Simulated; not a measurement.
# A ladder of settings on glassy Na2MgSi3O8 (182 atoms), part 2 of 2

One fixed geometry of glassy Na2MgSi3O8 (182 atoms) is solved on a ladder of settings. A setting counts as converged where the r.m.s. difference of forces stays under 1 % of the r.m.s. force.

Kohn-Sham DFT, PBE, PAW (set soft_2), plane waves.

The cell: 13 Mg, 26 Na, 104 O and 39 Si. The quench rate of 20 K/ps far exceeds what a furnace or splat quench reaches. The network of bonds at the start is that of the classical potential that made the cell. Sampling is at Γ alone, for a cell whose shortest periodic width is 13 Å.

So far. Step 4 (Cutoff 350 eV): Forces differ from the reference by 7.2 meV/Å r.m.s., 0.55 % of their size, within a tolerance of 1 %; the energy by +49 meV/atom, the pressure by -0.065 GPa and the gap by -0.0067 eV. Step 5 (Functional r2SCAN (500 eV)): Forces differ from the reference by 140 meV/Å r.m.s., 11 % of their size; the pressure by -4.4 GPa and the gap by +0.50 eV. It took 40 s and 10 cycles; the reference's time can't be set against it, since the two runs asked for unlike analyses.

## (6) Functional PBEsol

PBEsol restores the gradient expansion of exchange for slowly varying densities and usually gives shorter bonds in solids than PBE.

This step: Kohn-Sham DFT, PBEsol, PAW (set soft_2), plane waves.

File input.yaml:

```yaml
crystal:
  lattice:
    - [13.3247, 0.0, 0.0]
    - [0.0, 13.3247, 0.0]
    - [0.0, 0.0, 13.3247]
  atoms:
    [... the 182 atom lines of step 2 ...]
kpoints:
  mp_grid: { grid: [1, 1, 1] }
hamiltonian:
  xc: pbesol
scf:
  occupations: { method: gaussian, width: 0.025 }
output:
  forces: true
  stress: true
  populations: intrinsic
  dos:
    method: { smearing: { sigma: 0.1 } }
    de: 0.1
    projected: { site_lists: { Mg: [Mg], Na: [Na], O: [O], Si: [Si] } }
  eigenvalues: true
```

Run with:

```bash
> dft run input.yaml --threads 8 --pin off --max-ram 15872MiB --backend cpu --events-out ev --progress --plain --runs-dir out
```

Numbers of over 12 decimals in the logs are rounded to 6 here.

The program printed:

```text
[...]
Crystal: 182 atoms, lattice volume = 2365.769 Å³
Basis set: ecut = 420 eV, 46297 PW (Γ), exchange–correlation on 180×180×180 points (8 copies of the dense FFT grid, shifted against one another)
Bands: 754, of which v1, the nominal top of the filled ones, is band 572 counted from 1 (571 counted from 0)
Symmetry: 1 space group operations
[...]
k-points: 1
[...]
SCF iter   1: F=—  HF=-145979.007082 eV  |F-HF|=—  |Δ(HF+E_count)|=         —  Δρ=1.13e-2  dr2=2.51e0  ethr=1.77e-3  ⟨swp⟩=5.0  Hψ=2886  notcnv=0  defer=164
[...]
SCF iter  10: F=—  HF=-145978.263776 eV  |F-HF|=—  |Δ(HF+E_count)|=   1.65e-6  Δρ=2.36e-6  dr2=1.63e-7  ethr=1.25e-10  ⟨swp⟩=2.0  Hψ=1066  notcnv=0  defer=178
SCF iter  11: F=-145978.263776 eV  HF=-145978.263776 eV  |F-HF|=3.31e-8  |Δ(HF+E_count)|=   2.51e-7  Δρ=1.38e-6  dr2=4.54e-8  ethr=8.74e-12  ⟨swp⟩=16.0  Hψ=4644  notcnv=0
SCF 1 converged in 11 iterations: F = -145978.263776 eV  dr2 = 4.54e-8
[...]
SCF converged after 11 iterations
Free energy (F): -145978.263776 eV
[...]
Internal energy: -145978.263776 eV  (E = F + TS)
E sigma→0 (E₀):  -145978.263776 eV
Fermi energy:    6.046985 eV
[...]
Σ components = -145978.263776   (vs F -145978.263776, Δ=0.00e0)
--- Forces (eV/Å), atoms counted from 1 ---
  atom   1  Mg     0.78961447    -0.21565560     0.79131146
  atom   2  Mg    -0.99719550     0.32878612    -0.29956218
  atom   3  Mg    -0.19221497     0.56426937    -0.85074147
  atom   4  Mg     0.96261973    -0.62757314     1.93079734
[...]
atom 182  Si    -2.05462633     2.38727728    -0.20348416
  max |Σ_I F_I| component: 1.13e-4 eV/Å
--- Stress (GPa, compression-positive) ---
        2.457470      -0.914799       0.116104
       -0.914800       1.834500       0.099783
        0.116104       0.099784       2.664548
  P = ⅓ Tr σ = 2.3188 GPa (23.188 kbar)
--- Band table (eV) ---
[...]
--- intrinsic populations: 182 sites ---
  site symbol       q [e]
     0     Mg      8.3938
     1     Mg      8.3731
     2     Mg      8.4185
[...]
181     Si      2.3314
  spilling = 0.000000 (of n_electrons = 1144.000000)
```

The job ended after 21 s (8 threads of Intel Xeon 6975P-C (Granite Rapids), shared host; peak memory 4.4 GiB).

Forces differ from the reference by 57 meV/Å r.m.s., 4.4 % of their size; the pressure by -2.6 GPa and the gap by -0.015 eV.

## (7) Changed: scf.mixing.preconditioner = "ldos"

Changed here: scf.mixing.preconditioner = "ldos".

This step: Kohn-Sham DFT, PBE, PAW (set soft_2), plane waves.

input.yaml: that of step 6 with these lines changed.

```diff
@@ -10,5 +10,6 @@
 hamiltonian:
-  xc: pbesol
+  xc: pbe
 scf:
   occupations: { method: gaussian, width: 0.025 }
+  mixing: { preconditioner: ldos }
 output:
@@ -16,3 +17,3 @@
   stress: true
-  populations: intrinsic
+  populations: true
   dos:
```

The program printed:

```text
[...]
Crystal: 182 atoms, lattice volume = 2365.769 Å³
Basis set: ecut = 420 eV, 46297 PW (Γ), exchange–correlation on 180×180×180 points (8 copies of the dense FFT grid, shifted against one another)
Bands: 754, of which v1, the nominal top of the filled ones, is band 572 counted from 1 (571 counted from 0)
Symmetry: 1 space group operations
[...]
k-points: 1
[...]
SCF iter   1: F=—  HF=-147646.882387 eV  |F-HF|=—  |Δ(HF+E_count)|=         —  Δρ=2.27e-3  dr2=2.72e-1  ethr=1.77e-3  ⟨swp⟩=6.0  Hψ=3129  notcnv=0  defer=62
SCF iter   2: F=—  HF=-147647.085518 eV  |F-HF|=—  |Δ(HF+E_count)|=   2.03e-1  Δρ=5.14e-3  dr2=9.15e-1  ethr=2.38e-5  ⟨swp⟩=3.0  Hψ=1409  notcnv=0  defer=178
[...]
SCF iter   9: F=—  HF=-147646.814247 eV  |F-HF|=—  |Δ(HF+E_count)|=   7.27e-7  Δρ=3.33e-6  dr2=1.73e-7  ethr=8.74e-12  ⟨swp⟩=14.0  Hψ=4480  notcnv=0
SCF iter  10: F=-147646.814247 eV  HF=-147646.814247 eV  |F-HF|=1.11e-8  |Δ(HF+E_count)|=   1.25e-7  Δρ=1.16e-6  dr2=1.71e-8  ethr=8.74e-12  ⟨swp⟩=5.0  Hψ=2494  notcnv=0
SCF 1 converged in 10 iterations: F = -147646.814247 eV  dr2 = 1.71e-8
[...]
SCF converged after 10 iterations
Free energy (F): -147646.814247 eV
[...]
Internal energy: -147646.814247 eV  (E = F + TS)
E sigma→0 (E₀):  -147646.814247 eV
Fermi energy:    6.195976 eV
[...]
Σ components = -147646.814247   (vs F -147646.814247, Δ=0.00e0)
--- Forces (eV/Å), atoms counted from 1 ---
  atom   1  Mg     0.79453010    -0.24029516     0.75415344
  atom   2  Mg    -1.00376054     0.33645108    -0.30606016
  atom   3  Mg    -0.20040901     0.53820518    -0.84816373
  atom   4  Mg     0.96572065    -0.60815365     1.94951697
[...]
atom 182  Si    -2.05633361     2.35905165    -0.22392426
  max |Σ_I F_I| component: 1.75e-4 eV/Å
--- Stress (GPa, compression-positive) ---
        5.066640      -0.933888       0.094396
       -0.933889       4.481029       0.078785
        0.094396       0.078785       5.273999
  P = ⅓ Tr σ = 4.9406 GPa (49.406 kbar)
--- Band table (eV) ---
[...]
--- Löwdin populations: 182 sites ---
  site symbol       q [e]
     0     Mg      8.3846
     1     Mg      8.3644
     2     Mg      8.4069
[...]
181     Si      2.2881
  spilling = 0.009937 (of n_electrons = 1144.000000)
```

Run time: 22 s. Hardware: 8 threads; peak memory 4.4 GiB; 2.7 min of CPU time.

Forces differ from the reference by 0.011 meV/Å r.m.s., 9.0e-4 % of their size, well within a tolerance of 1 %.

## (8) All settings compared

Differences are against the plane-wave reference (Kohn-Sham DFT, PBE, PAW (set soft_2), plane waves), whose r.m.s. force component is 1.31 eV/Å. Energies are set beside the reference only for runs with its functional, potentials and electron count. The program adds a Pulay correction for the finite basis to its stress, so pressure follows the cutoff otherwise than in a code without one. Times are for 8 threads of Intel Xeon 6975P-C (Granite Rapids), shared host. The reference's time includes ELF and grids, which some other runs skip.

```tsv
run	Δ force, r.m.s. (meV/Å)	share of r.m.s. force (%)	Δ energy (meV/atom)	Δ pressure (GPa)	Δ gap (eV)	cycles	time	host memory (GiB)
reference	-	-	-	-	-	10	23 s	4.4
dispersion D4 ‡	12.0	0.918	-	-1.75	0	10	22 s	4.4
cutoff 350 eV	7.21	0.552	49.0	-0.0651	-0.0067	10	18 s	3.6
functional r2SCAN (500 eV)	140	10.7	-	-4.42	0.500	10	40 s	8.1
functional PBEsol	57.3	4.39	-	-2.62	-0.0154	11	21 s	4.4
scf.mixing.preconditioner = "ldos"	0.011	9.0e-4	0	0	0	10	22 s	4.4
```

‡ The program warns that the dispersion model switches parameters near this geometry, so part of these differences may be an artefact.

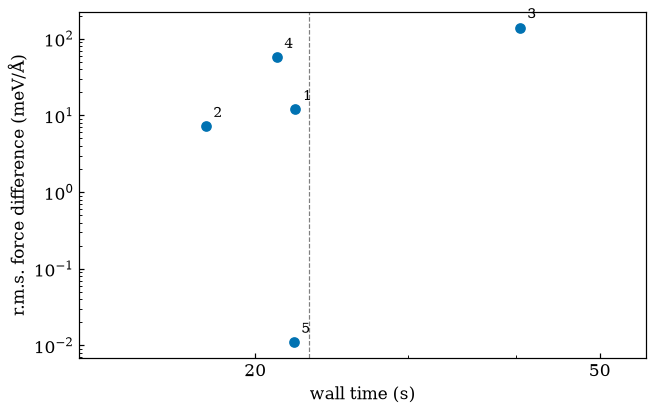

Force difference from the reference against wall time; the dashed line marks the reference's time. Points: 1 dispersion D4; 2 cutoff 350 eV; 3 functional r2SCAN (500 eV); 4 functional PBEsol; 5 scf.mixing.preconditioner = "ldos".

## (9) The reference in detail

The comparisons rest on this run, so its electronic structure is set out here.

Length of the force by element:

```tsv
element	coordination	atoms	mean length of the force (eV/Å)	spread	least	most
Mg	all	13	1.40	0.637	0.320	2.29
Na	all	26	0.706	0.301	0.180	1.61
O	all	104	2.11	1.07	0.435	6.59
Si	all	39	2.49	1.23	0.196	5.23
```

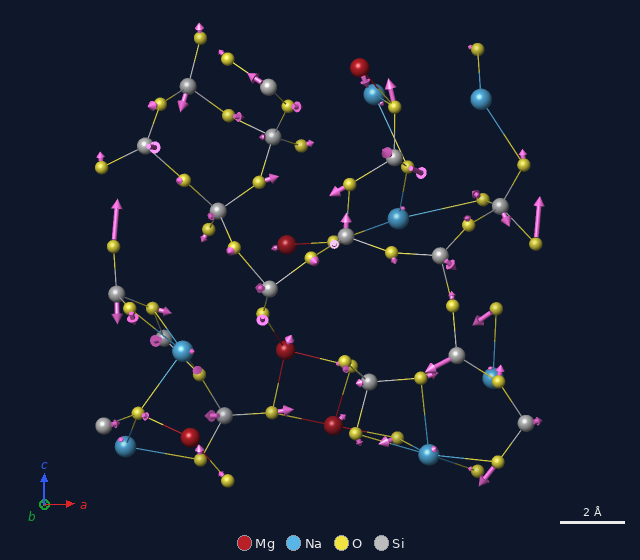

Forces as arrows; the longest in the cell is 6.59 eV/Å. Drawn is a slice 4 Å thick, seen along the normal of the ac plane.

Löwdin charges by element (they lack the spilled electrons, 0.062 e an atom on average):

```tsv
element	coordination	atoms	mean charge (e)	spread	least	most
Mg	all	13	1.61	0.0197	1.59	1.65
Na	all	26	0.788	0.0178	0.744	0.818
O	all	104	-0.921	0.113	-1.33	-0.774
Si	all	39	1.68	0.0524	1.56	1.77
```

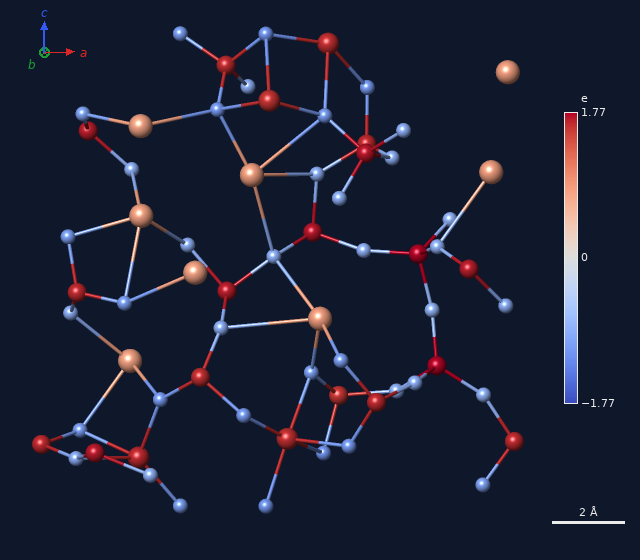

Atoms coloured by Löwdin charge. Drawn is a slice 4 Å thick, seen along the normal of the ac plane. Bonds to atoms that aren't drawn are left out.

Density of states as counts of states in windows of 1 eV (from the Fermi level), total and the larger projections:

```tsv
from (eV)	to (eV)	total	O p	Si p
-10	-9	29.3	21.7	4.5
-9	-8	34.5	26.3	6.1
-8	-7	38.7	30.6	4.0
-7	-6	86.4	72.2	6.7
-6	-5	107.2	95.1	5.2
-5	-4	103.0	95.2	3.0
-4	-3	110.8	104.8	2.1
-3	-2	58.4	55.8	0.8
-2	-1	11.7	11.2	0.2
-1	0	2.2	2.1	0.0
0	1	1.5	0.1	0.0
1	2	4.8	0.5	0.2
2	3	14.2	1.5	0.8
3	4	24.7	2.5	3.1
4	5	38.7	3.5	9.7
```

Between -26 and -10 eV lie 406 more states.

The stored curve holds about 988 of the 1144 electrons; the rest, give or take the few that broadening carries across the Fermi level, lie in deeper levels below its range.

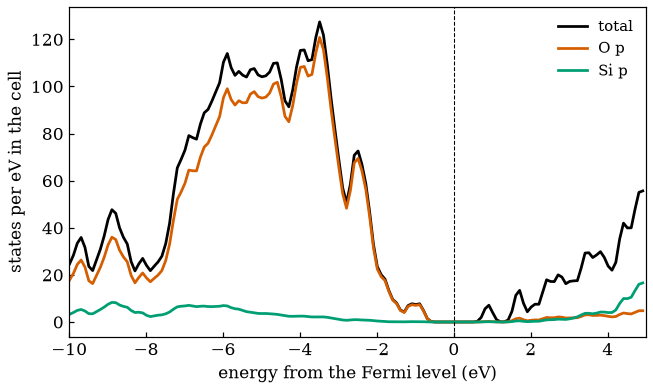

Total and projected density of states, with the broadening of the input.

The levels nearest the highest filled one (over half full), pooled over k-points and spins:

```tsv
level less the highest filled one (eV)	occupation
-1.02	2
-0.926	2
-0.838	2
-0.612	2
-0.257	2
0	2
1.78	0
2.54	0
2.61	0
2.96	0
3.26	0
3.30	0
```

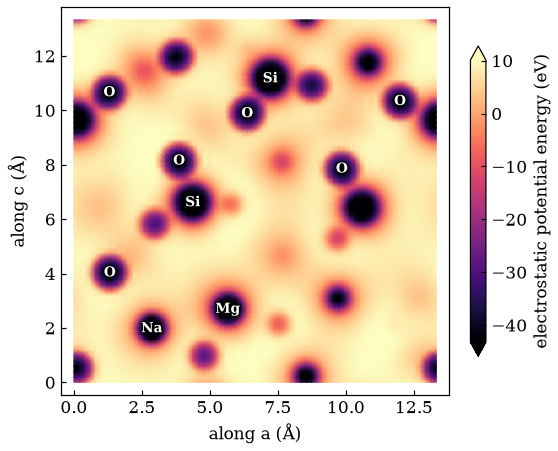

Electrostatic potential energy in the ac plane at fractional y = 0.275, with atoms of Mg and Na and O and Si within 0.2 Å of it. With pseudopotentials it is smooth inside the atoms' cores, unlike the true potential. The map starts off the cell's origin, so that atoms lie inside it.

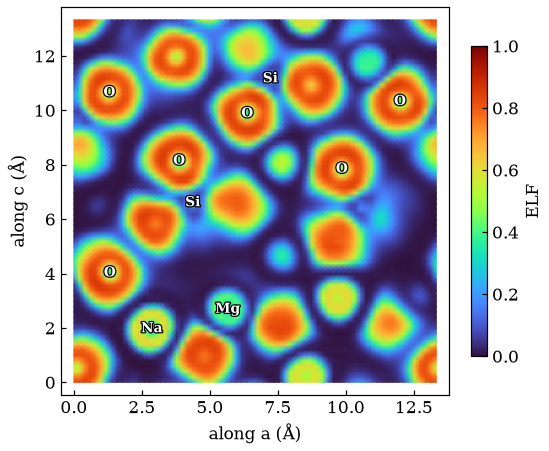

ELF in the ac plane at fractional y = 0.275, with atoms of Mg and Na and O and Si within 0.2 Å of it. It is the smooth field of the valence electrons, not physical close to the nuclei. The map starts off the cell's origin, so that atoms lie inside it.

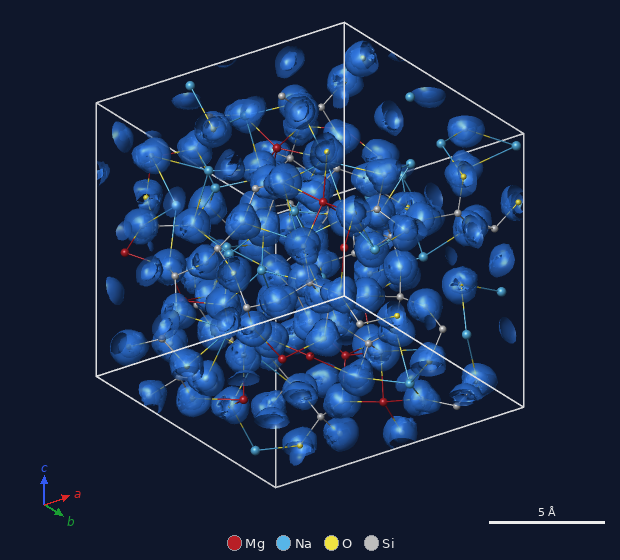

Surface of ELF = 0.79. Bonds to atoms that aren't drawn are left out.

Mean Löwdin charges: Mg +1.61, Na +0.79, O -0.92, Si +1.68 e (they miss 0.99 % of the electrons, so they add up to more than the cell's charge).

## (10) Local order

Bonds and neighbours are counted at the geometry of the runs.

Density 2.58 g/cm³, 13.00 Å³ an atom.

Pair distribution functions g(r), in bins of 0.2 Å:

```tsv
r (Å)	total	O-O	O-Si	O-Na	O-Mg	Si-Si	Si-Na
1.50	1.35	0.00	5.50	0.00	0.00	0.00	0.00
1.70	2.05	0.00	8.33	0.00	0.00	0.00	0.00
1.90	0.25	0.00	0.00	0.00	3.11	0.00	0.00
2.10	0.48	0.00	0.00	0.77	4.30	0.00	0.00
2.30	0.46	0.00	0.00	2.07	1.48	0.00	0.00
2.50	1.14	2.25	0.00	2.31	0.24	0.00	0.00
2.70	1.51	3.54	0.03	1.33	0.09	0.00	0.37
2.90	0.76	0.86	0.13	1.19	0.50	0.58	1.10
3.10	0.98	0.87	0.29	0.69	0.51	4.22	2.30
3.30	0.98	0.93	0.48	0.74	0.51	1.87	2.54
3.50	0.93	0.67	1.11	0.71	0.63	0.10	2.87
3.70	1.00	0.82	1.36	0.99	0.86	0.27	1.08
3.90	1.06	0.72	1.58	0.80	1.48	0.72	1.53
4.10	1.16	0.75	2.12	0.93	1.07	0.89	0.61
4.30	1.06	0.70	1.51	1.16	1.44	0.94	0.40
4.50	1.09	1.04	0.94	1.33	1.97	1.16	0.50
4.70	0.96	1.09	0.73	1.29	1.01	1.23	0.50
4.90	0.98	1.19	0.74	1.14	0.95	0.78	0.93
5.10	1.02	1.41	0.73	0.99	0.61	1.41	0.71
5.30	0.95	1.22	0.67	0.91	0.60	1.36	0.76
5.50	0.91	0.96	0.83	0.81	0.90	1.07	1.07
5.70	0.95	1.01	0.96	0.84	0.79	0.95	1.00
5.90	0.99	0.89	1.03	0.82	0.86	0.85	1.60
6.10	0.97	0.75	1.12	0.92	1.10	0.67	1.23
6.30	0.93	0.89	1.04	0.92	0.96	0.68	1.08
6.50	1.06	0.85	1.16	1.25	1.13	1.00	1.12
```

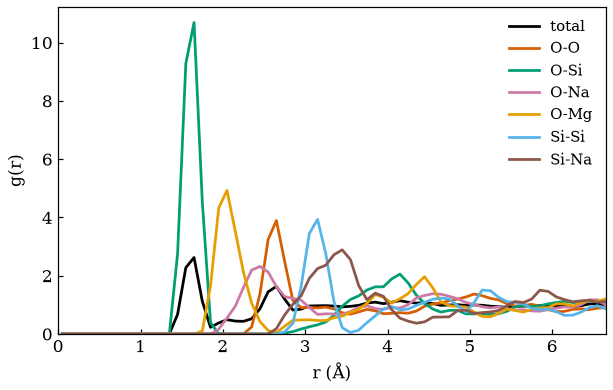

Pair distribution functions, lightly smoothed.

A closer look about O138, which bears the longest force: 10 atoms, nearest first, numbered in the order of the input, with positions taken from that point.

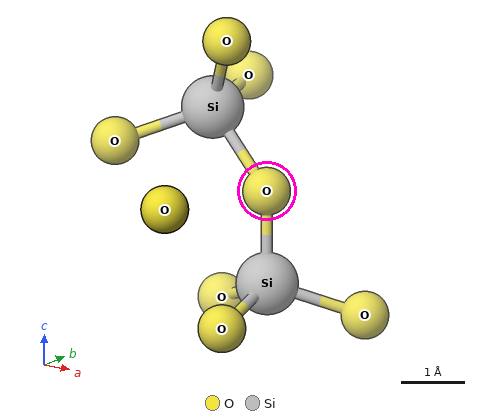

The atoms of the table, within 3.0 Å (arrows a, b, c point along x, y, z); some may hide others; the central atom is ringed.

```tsv
atom	x	y	z	distance (Å)	Löwdin charge (e)	Fx	Fy	Fz (eV/Å)
O138	0.00	0.00	0.00	0.00	-0.81	0.62	0.68	6.53
Si165	0.09	-0.11	-1.49	1.50	1.70	0.03	-0.89	-3.40
Si171	-1.12	0.04	1.19	1.63	1.77	0.86	-1.30	-2.01
O64	-1.22	0.42	-2.08	2.44	-0.98	-2.91	1.51	-2.23
O143	0.39	-1.69	-1.81	2.51	-0.82	0.72	1.71	-2.07
O69	-1.55	1.57	1.27	2.55	-0.80	-1.02	1.20	0.75
O110	-2.20	-1.11	0.71	2.56	-0.79	-0.10	0.78	0.72
O79	1.29	0.89	-2.04	2.57	-0.80	2.00	-0.57	-0.47
O58	-0.41	-0.51	2.54	2.63	-0.82	-0.15	-0.10	1.51
O107	0.23	-2.98	0.45	3.02	-1.01	-0.38	0.96	1.60
```

## (11) Results

| Property | Result |
| --- | --- |
| free energy per atom | -811.2462 eV/atom |
| pressure | 4.941 GPa |
| r.m.s. force component | 1.305 eV/Å |
| gap (highest filled to lowest empty level) | 1.777 eV |
| wall time of the 6 DFT runs | 2.4 min |

What this shows: No finished run tests a higher cutoff or a denser k-mesh on its own, so convergence there is open. Of the numerical variants, scf.mixing.preconditioner = "ldos" (9.0e-4 %) and cutoff 350 eV (0.55 %) stay within 1 % of the reference. Dispersion D4 (0.92 %) is in doubt, since the dispersion model switches parameters near this geometry. Among the changes of functional, dispersion, potentials or spin set against this reference that can be judged, functional r2SCAN (500 eV) moves the forces most, by 140 meV/Å r.m.s. (11 %). Left aside here: dispersion D4 (12 meV/Å).

The highest filled and lowest empty levels differ by 1.78 eV (at Γ alone); a semilocal functional tends to put such gaps too low. In a disordered cell it changes from sample to sample, and tail or defect levels can set it.

Caveats: The force components of 1.3 eV/Å r.m.s. come partly from thermal motion and partly from the difference between the classical potential and DFT. The pressure of 4.9 GPa is that of one thermal frame, in which the classical model's bond lengths enter as well as the volume, without the kinetic term.

[Logs are printed without paths, hosts, clocks, repeated set-up lines and the standing remarks that a program may print on its own settings, such as how far it seeks lower states.]

[Hosts, paths, dates, database ids (printed as entryN), source tags and the programs' standing remarks are cut or masked in the printed files.]
